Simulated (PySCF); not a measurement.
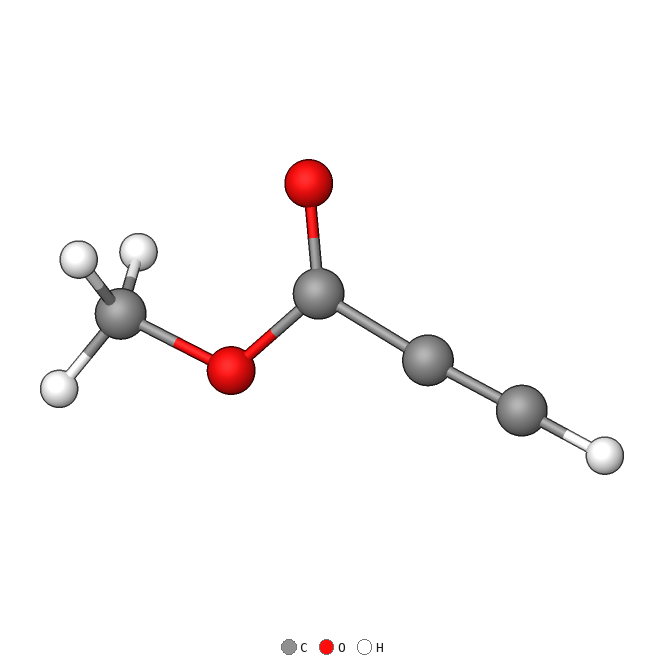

Source: calculation with PySCF.

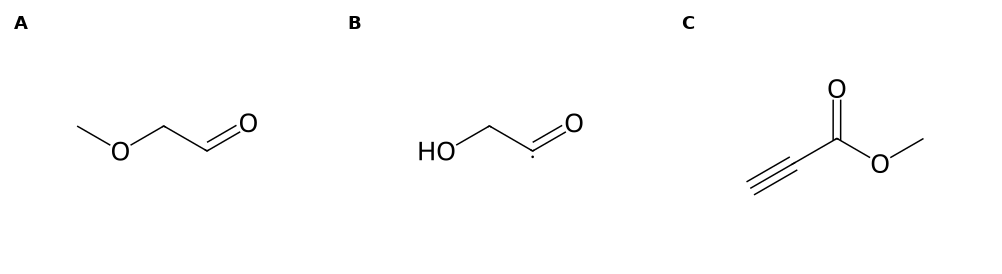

> The first picture shows one of the molecules drawn in the second. Which?

C, `C#CC(=O)OC`.

Time and hardware: 3 timed runs behind this (inputs of 7 to 11 atoms) took 17 to 42 s of wall time each, on one thread of various Arm Neoverse and Intel Xeon processors. The hosts were shared, so the times are rough.
